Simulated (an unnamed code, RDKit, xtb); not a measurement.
# Isomers of C4H3NOS2, a sample narrowed down

A sample of isomers of C4H3NOS2 is drawn. Aim: find which of them has the lowest free energy at 298.15 K, then its properties. The sample is small against all isomers, and the most stable one of this formula need not be in it.

The funnel: GFN2-xTB relaxations, single points with a density functional, relaxations at B3LYP-D3(BJ)/def2-SVP, harmonic vibrations (at GFN2-xTB), and a last energy at a higher level. All values are calculated.

### 1 Possible bonding patterns

Isomers were taken from a list of plausible structures; this is a sample, not all of them. That gives 4 candidates.

```csv
label,SMILES,spin
c021,C[S@](=O)C(=C=S)C#N,singlet
c469,CSc1nc(=S)c1=O,singlet
c551,N#C[C@@H]1CC(=S)[S@]1=O,singlet
c824,O=Cc1nscc1S,singlet
```

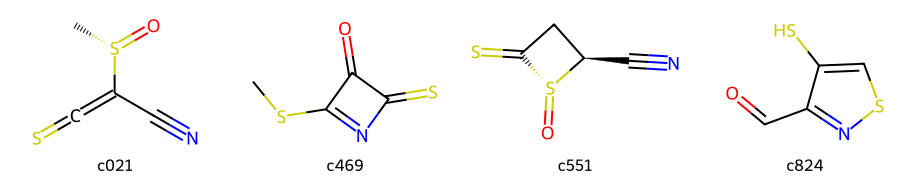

Structural formulas of the candidates.

Candidates are built by distance geometry, with a force field where one applies, in up to four conformers (letters a to d).

### 2 Search with GFN2-xTB

All 7 starts are relaxed the same way. One of them, c469a (taken from a list of plausible isomers, embedded by distance geometry and MMFF94), in full:

start.xyz reads:

```xyz
11
c469a
C     -3.166721    -0.055529     0.597382
C     -0.700545     0.357944    -0.213243
C      1.153207     0.543051     0.148953
C      0.479935     0.564190    -1.125197
N     -0.020325     0.344571     0.832100
O      0.688184     0.678850    -2.297498
S     -2.206116     0.200929    -0.870789
S      2.749065     0.635706     0.422369
H     -3.069013     0.798182     1.276062
H     -4.225543    -0.185872     0.393043
H     -2.804737    -0.929192     1.119373
```

Launch:

```console
$ xtb start.xyz --gfn 2 --opt
```

The program printed, cut to the lines that bear on the results:

```text
* xtb version 6.7.1
[...]
          :  # basis functions                  47          :
[...]
          :  # electrons                        42          :
[...]
          :  Hamiltonian                  GFN2-xTB          :
[...]
          :  net charge                          0          :
          :  unpaired electrons                  0          :
[...]
   *** convergence criteria satisfied after 13 iterations ***
[...]
   *** GEOMETRY OPTIMIZATION CONVERGED AFTER 11 ITERATIONS ***
[...]
   *** convergence criteria satisfied after 3 iterations ***
[...]
         ::                     SUMMARY                     ::
         :::::::::::::::::::::::::::::::::::::::::::::::::::::
         :: total energy             -23.473662245349 Eh    ::
         :: gradient norm              0.000818480107 Eh/a0 ::
         :: HOMO-LUMO gap              0.903260468934 eV    ::
         ::.................................................::
         :: SCC energy               -23.700843282610 Eh    ::
         :: -> isotropic ES            0.031550380237 Eh    ::
         :: -> anisotropic ES          0.001844442186 Eh    ::
         :: -> anisotropic XC          0.013014247534 Eh    ::
         :: -> dispersion             -0.009812038179 Eh    ::
         :: repulsion energy           0.227181037261 Eh    ::
         :: add. restraining           0.000000000000 Eh    ::
         :: total charge              -0.000000000004 e     ::
         :::::::::::::::::::::::::::::::::::::::::::::::::::::
[...]
        21        2.0000           -0.3746704             -10.1953 (HOMO)
        22                         -0.3414761              -9.2920 (LUMO)
[...]
     #   Z          covCN         q      C6AA      α(0)
     1   6          3.745    -0.076    22.034     6.696
     2   6          3.378     0.098    22.685     7.424
     3   6          3.378     0.121    22.272     7.358
     4   6          3.013     0.228    23.216     7.904
     5   7          2.060    -0.248    27.191     7.735
     6   8          0.856    -0.262    19.109     5.861
     7  16          1.973     0.038   139.491    19.878
     8  16          1.001    -0.164   146.046    20.440
     9   1          0.925     0.090     1.876     2.142
    10   1          0.925     0.084     1.943     2.180
    11   1          0.925     0.091     1.867     2.137
[...]
     #   Z sym  total        # sym  WBO       # sym  WBO       # sym  WBO
 ---------------------------------------------------------------------------
     1   6      3.955 --     7      0.996    10      0.978     9      0.976
                            11      0.975
     2   6      3.944 --     5      1.493     7      1.283     4      0.933
                             8      0.115
     3   6      3.953 --     8      1.745     5      1.128     4      0.937
     4   6      3.910 --     6      1.936     3      0.937     2      0.933
     5   7      3.001 --     2      1.493     3      1.128     7      0.157
     6   8      2.211 --     4      1.936
     7  16      2.616 --     2      1.283     1      0.996     5      0.157
     8  16      2.094 --     3      1.745     2      0.115
     9   1      0.991 --     1      0.976
    10   1      0.992 --     1      0.978
    11   1      0.991 --     1      0.975
[...]
molecular dipole:
                 x           y           z       tot (Debye)
 q only:       -2.128      -0.296       0.346
   full:       -2.220      -0.302       0.305       5.747
molecular quadrupole (traceless):
[...]
          | TOTAL ENERGY              -23.473662245349 Eh   |
          | GRADIENT NORM               0.000818480107 Eh/α |
          | HOMO-LUMO GAP               0.903260468934 eV   |
           -------------------------------------------------
[...]
```

### 3 The minima found

7 of the 7 relaxations converged. 7 distinct structures remain:

```
label  start             SMILES after     spin  energy (kcal/mol)
c824a  drawn              O=Cc1nscc1S  singlet                0.0
c824b  drawn              O=Cc1nscc1S  singlet                3.6
c469a  drawn           CSc1nc(=S)c1=O  singlet               37.1
c469b  drawn           CSc1nc(=S)c1=O  singlet               38.2
c551a  drawn  N#C[C@@H]1CC(=S)[S@]1=O  singlet               40.6
c021a  drawn      C[S@](=O)C(=C=S)C#N  singlet               47.0
c021b  drawn      C[S@](=O)C(=C=S)C#N  singlet               49.1
```

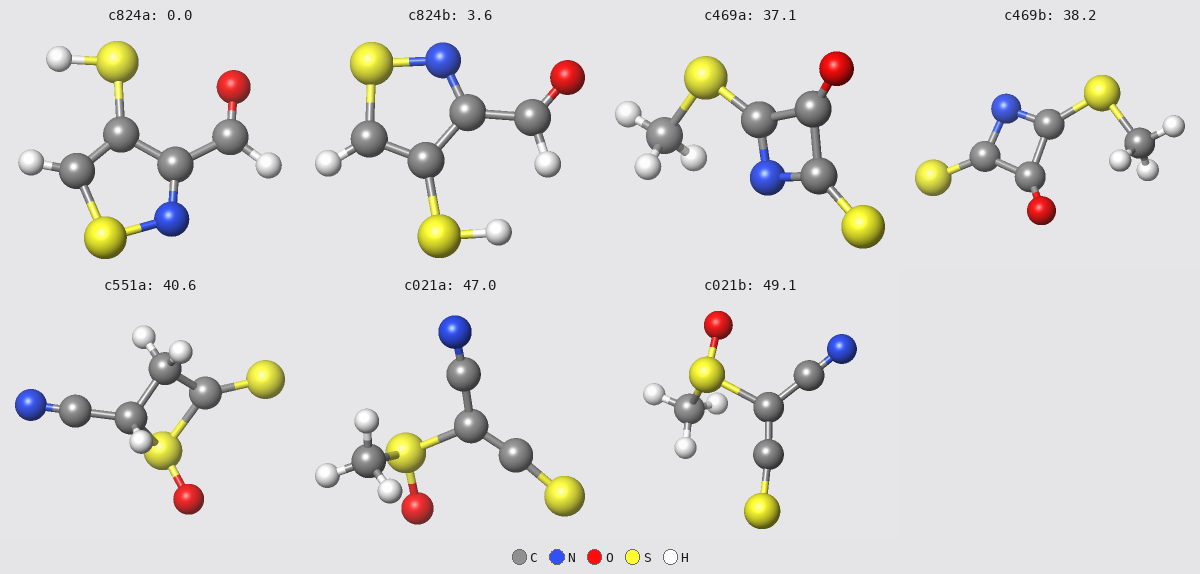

The 7 lowest minima that did not fall apart, with their GFN2-xTB energies in kcal/mol.

### 4 Screening with a density functional

A choice of the minima (the low ones first, few conformers of a pattern, up to a cap) and the lowest that fell apart get a single point at r2SCAN-D4/def2-SVP on the tight-binding geometry, and one at HF/STO-3G for comparison. The lowest singlets are also tried as triplets at the same geometry (label ending in t). The first, c824a:

input.yaml reads:

```yaml
crystal:
  periodic: [false, false, false]
  atoms:
    - symbol: C
      position_ang: [-0.951163, -0.176097, 1.113041]
    - symbol: C
      position_ang: [0.431129, 0.119383, 0.770917]
    - symbol: C
      position_ang: [2.649927, -0.318857, 0.436922]
    - symbol: C
      position_ang: [1.454504, -0.876490, 0.803991]
    - symbol: "N"
      position_ang: [0.832962, 1.320361, 0.408480]
    - symbol: O
      position_ang: [-1.317902, -1.276458, 1.447142]
    - symbol: S
      position_ang: [2.413630, 1.347810, 0.092008]
    - symbol: S
      position_ang: [1.117959, -2.521483, 1.258842]
    - symbol: H
      position_ang: [-1.635059, 0.684980, 1.042993]
    - symbol: H
      position_ang: [3.612950, -0.779240, 0.355774]
    - symbol: H
      position_ang: [2.384519, -2.939959, 1.105398]
basis:
  gaussian:
    orbitals: def2-SVP
hamiltonian:
  xc: r2scan
  dispersion: d4
scf:
  lower_state_search: "off"
```

Launch:

```console
$ dft run input.yaml --threads 4 --pin off --max-ram 7830MiB --events-out events.jsonl --progress --plain --runs-dir runs
```

The program printed, cut to the lines that bear on the results:

```text
Warning: RAYON_NUM_THREADS=4 ignored (pool sized by the plan → 4); use --threads N
Functional definition: r2SCAN
  name "r2SCAN"
[...]
1531 factors; their error is unknown
[...]
mean field -29385.37587925 eV, -1079.8926454393 hartree, gradient 3.7e-6 eV, S^2 0.000000; 0 other end points of the search recorded, 0 dependent functions left out
reference -29385.37588757 eV, -1079.8926457450 hartree; 37, 37 occupied and 98, 98 virtual orbitals, 1531 factors
Total energy: -29385.47985741 eV, -1079.8964665663 hartree
Checks for a lower state left out: stability, starts, cluster_reference, orbital_swaps, neighbouring_geometries, increment
```

Wall time 2 s (4 threads of Arm Neoverse V1, shared host); peak memory 0.19 GiB.

Relative energies in kcal/mol, each column from its lowest structure that stays in one piece:

```
 label          SMILES     spin  GFN2-xTB  HF/STO-3G  r2SCAN-D4/def2-SVP
 c824a     O=Cc1nscc1S  singlet       0.0        0.0                 0.0
 c824b     O=Cc1nscc1S  singlet       3.6        3.8                 6.4
 c469a  CSc1nc(=S)c1=O  singlet      37.1       26.4                25.9
 c469b  CSc1nc(=S)c1=O  singlet      38.2       29.7                28.3
c824at     O=Cc1nscc1S  triplet         –          –                67.6
c469at  CSc1nc(=S)c1=O  triplet         –          –                71.3
```

### 5 Refinement at B3LYP-D3(BJ)/def2-SVP

3 candidates are relaxed at B3LYP-D3(BJ)/def2-SVP (chosen among the lowest in one piece, one conformer a pattern, with other spins of them). The first, c824a:

input.yaml reads:

```yaml
crystal:
  periodic: [false, false, false]
  atoms:
    - {symbol: C, position_ang: [-0.951163, -0.176097, 1.113041]}
    - {symbol: C, position_ang: [0.431129, 0.119383, 0.770917]}
    - {symbol: C, position_ang: [2.649927, -0.318857, 0.436922]}
    - {symbol: C, position_ang: [1.454504, -0.876490, 0.803991]}
    - {symbol: "N", position_ang: [0.832962, 1.320361, 0.408480]}
    - {symbol: O, position_ang: [-1.317902, -1.276458, 1.447142]}
    - {symbol: S, position_ang: [2.413630, 1.347810, 0.092008]}
    - {symbol: S, position_ang: [1.117959, -2.521483, 1.258842]}
    - {symbol: H, position_ang: [-1.635059, 0.684980, 1.042993]}
    - {symbol: H, position_ang: [3.612950, -0.779240, 0.355774]}
    - {symbol: H, position_ang: [2.384519, -2.939959, 1.105398]}
basis:
  gaussian: {orbitals: def2-SVP}
hamiltonian: {xc: {name: B3LYP}, dispersion: d3bj}
scf: {lower_state_search: "off"}
relax: {f_tol: 0.006}
```

Launch:

```console
$ dft run input.yaml --threads 4 --pin off --max-ram 7830MiB --events-out events.jsonl --progress --plain --runs-dir runs
```

The program printed, cut to the lines that bear on the results:

```text
Warning: RAYON_NUM_THREADS=4 ignored (pool sized by the plan → 4); use --threads N
[...]
Functional definition: B3LYP
  name "B3LYP"
[...]
1486 factors; integrals over basis functions are off by at most 4.0e-4 eV
[...]
mean field -29391.58536205 eV, -1080.1208397233 hartree, gradient 6.0e-6 eV, S^2 0.000000; 0 other end points of the search recorded, 0 dependent functions left out
[...]
reference -29391.58558726 eV, -1080.1208479995 hartree; 37, 37 occupied and 98, 98 virtual orbitals, 1486 factors
relax step   1: F+E_penalty+E_count = -29392.27278658 eV  Δ(F+E_penalty+E_count) = +0.000e0 eV  max|allowed force component| = 1.309e0 eV/Å  Δτ_max = 0.0000 Å  (19 SCF iters, accepted)
[...]
relax step   6: F+E_penalty+E_count = -29392.36623277 eV  Δ(F+E_penalty+E_count) = -2.772e-4 eV  max|allowed force component| = 1.826e-2 eV/Å  Δτ_max = 0.0037 Å  (16 SCF iters, accepted)
[...]
Atom 2 at     2.662650    -0.319730     0.434684 Å, force    -0.003500    -0.000944     0.001016 eV/Å
Atom 3 at     1.468165    -0.898426     0.806650 Å, force    -0.002676     0.000305     0.000035 eV/Å
Atom 4 at     0.789318     1.322883     0.416831 Å, force     0.000284     0.002321    -0.000979 eV/Å
Atom 5 at    -1.401149    -1.239145     1.452546 Å, force    -0.000088     0.001763    -0.000626 eV/Å
Atom 6 at     2.409935     1.353580     0.089946 Å, force    -0.000672     0.000800     0.000586 eV/Å
Atom 7 at     1.170994    -2.577609     1.260834 Å, force     0.001460    -0.000166     0.000167 eV/Å
Atom 8 at    -1.646415     0.746135     1.032728 Å, force     0.000678     0.000487    -0.000314 eV/Å
Atom 9 at     3.641520    -0.790532     0.352726 Å, force     0.001338    -0.000210    -0.000427 eV/Å
Atom 10 at     2.461192    -2.962307     1.097118 Å, force    -0.000494     0.000532    -0.000068 eV/Å
Dipole moment:     0.722631     0.036136    -0.151042 e Å
Checks for a lower state left out: stability, starts, cluster_reference, orbital_swaps, neighbouring_geometries, increment
```

Wall time 16 s (4 threads of Arm Neoverse V1, shared host); peak memory 0.36 GiB.

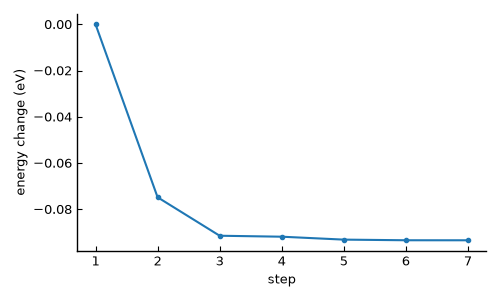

Energy along the run, all evaluated steps.

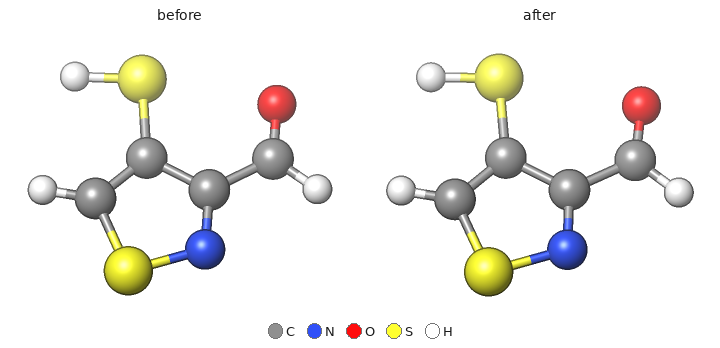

Before and after, at one scale.

After the run. Bond lengths: C1–C2 1.477 Å, C2–C4 1.444 Å, C3–C4 1.378 Å, C2–N5 1.324 Å, C1–O6 1.210 Å, C3–S7 1.727 Å, N5–S7 1.654 Å, C4–S8 1.765 Å, C1–H9 1.116 Å, C3–H10 1.089 Å, S8–H11 1.356 Å. Some angles: C1–C2–C4 124.6°, C1–C2–N5 118.9°, C4–C2–N5 116.5°, C2–C1–O6 123.0°, C2–C4–C3 109.2°, C2–C4–S8 122.9°, C3–C4–S8 127.9°, C4–C3–S7 109.5°, C2–N5–S7 109.8°, C3–S7–N5 94.9°.

### 6 Ranking at B3LYP-D3(BJ)/def2-SVP

```
 label     spin  r2SCAN-D4/def2-SVP (kcal/mol)  B3LYP-D3(BJ)/def2-SVP, relaxed (kcal/mol)  time
 c824a  singlet                            0.0                                        0.0  16 s
 c469a  singlet                           25.9                                       27.0  17 s
c824at  triplet                           67.6                                       58.4  86 s
```

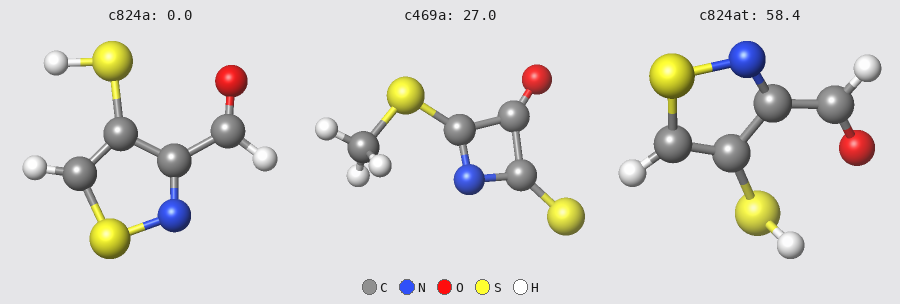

The relaxed structures, with energies at B3LYP-D3(BJ)/def2-SVP in kcal/mol.

(Part 1 of 2 ends here.)
